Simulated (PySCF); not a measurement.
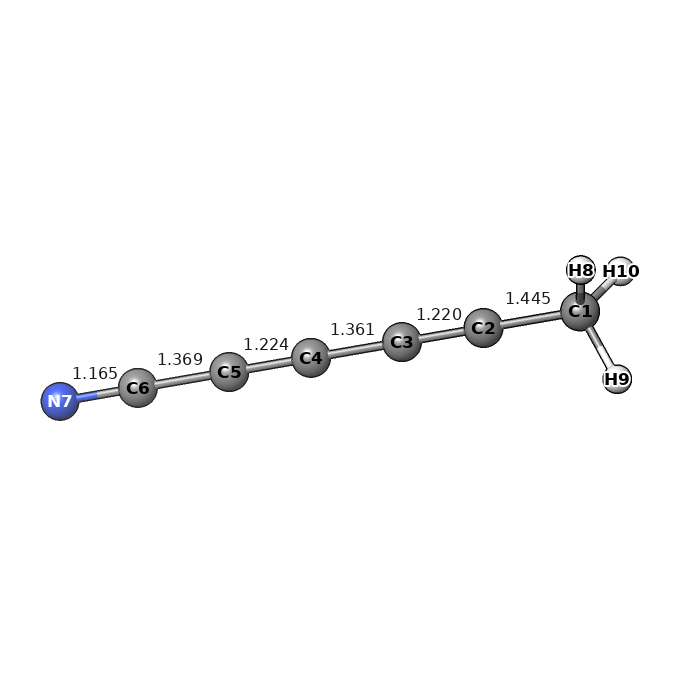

The numbers beside the sticks are distances in Å. Sticks don't show bond order. Computed geometry: PBE0-D3(BJ)/def2-SVP optimisation. No frequency run is at hand to confirm it as a minimum.

### Which of the marked bonds are single, double, triple or aromatic?

C1–C2 single; C2–C3 triple; C3–C4 single; C4–C5 triple; C5–C6 single; C6–N7 triple.

### Write the SMILES.

CC#CC#CC#N

The PBE0-D3(BJ)/def2-SVP geometry optimisation behind this (10 atoms in its input) took 9.4 s on one thread (processor not recorded).
